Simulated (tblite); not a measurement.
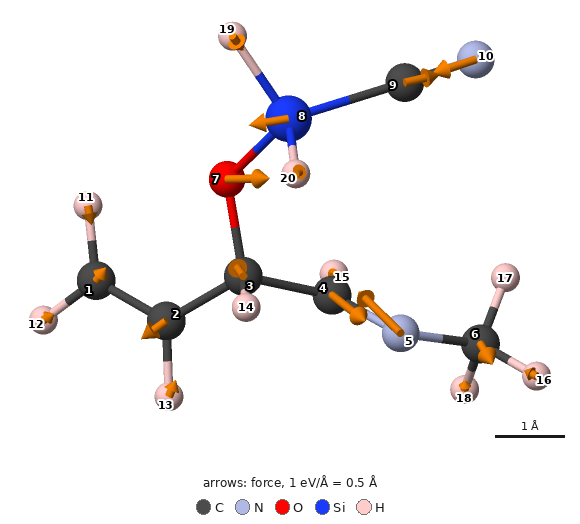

Starting geometry of C6H10N2OSi with the computed forces as orange arrows. The picture is a ball-and-stick view, seen at a tilt.

Computed with GFN2-xTB geometry optimisation, gas phase (tblite). 

### What follows when this structure is relaxed?

It isn't relaxed: the largest force vector, on N5, is 2.91 eV/Å. The final displacements have little in common with the starting forces (cosine between the two patterns 0.18). H15 moves most after the best rigid fit: 0.75 Å. Largest moves by element: H 0.75 Å, O 0.43 Å, N 0.37 Å, C 0.23 Å, Si 0.15 Å. Some distances before and after: O7–Si8 1.677 → 1.612 Å, C4–N5 1.294 → 1.252 Å, Si8–H19 1.492 → 1.453 Å, N5–C6 1.465 → 1.428 Å. Among the angles between lasting bonds that change: C3–O7–Si8 118.2° → 131.3°, H19–Si8–H20 105.8° → 118.0°, C4–N5–C6 111.8° → 120.6°. Among other motions, groups turn about N5–C6 by about 60°, O7–Si8 by about 25°, C3–C4 by about 20°. After 111 geometry steps the energy has fallen by 11.9 kcal/mol.

The GFN2-xTB geometry optimisation behind this (20 atoms in its input) needed 1.8 s on one thread of Arm Neoverse N1, with a peak memory of 0.18 GiB. The host was shared, so the time is rough.
